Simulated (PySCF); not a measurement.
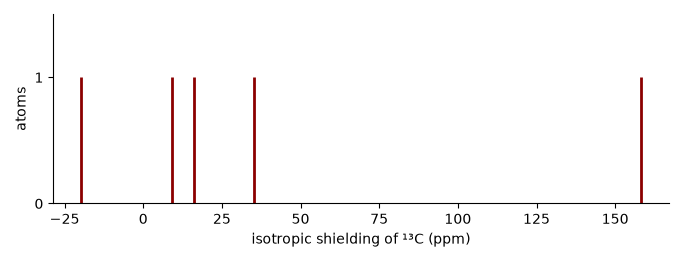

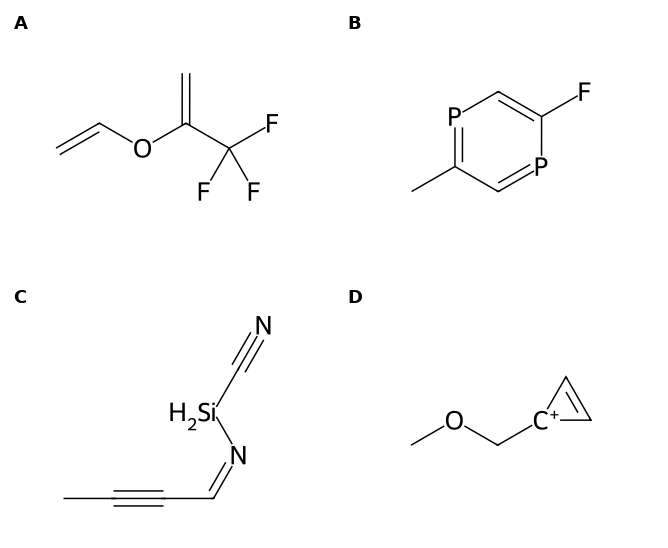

The sticks are computed shieldings of one of the molecules, for one fixed geometry (GFN2-xTB) with near-equal lines merged to their mean. Low shielding means a high chemical shift. Method: GIAO PBE0/pcSseg-1 NMR shielding, non-relativistic, gas phase (PySCF 2.14.0).

> Which molecule gives this pattern?

B, `Cc1cpc(F)cp1`. Its 5 C atoms give lines at −19.7, 9.1, 16.1, 35.3, 158.1 ppm.

The geometry is semi-empirical. Around P, Si such bond lengths and angles can be off by a tenth of an ångström or more and by several degrees, and values that hang on the shape move with them.

Cost: 4 timed runs behind this (PBE0/pcSseg-1 NMR shielding; inputs of 13 to 14 atoms) took 13 to 24 s of wall time each, on one thread of Arm Neoverse V2. The hosts were shared with other jobs, which can slow a run.
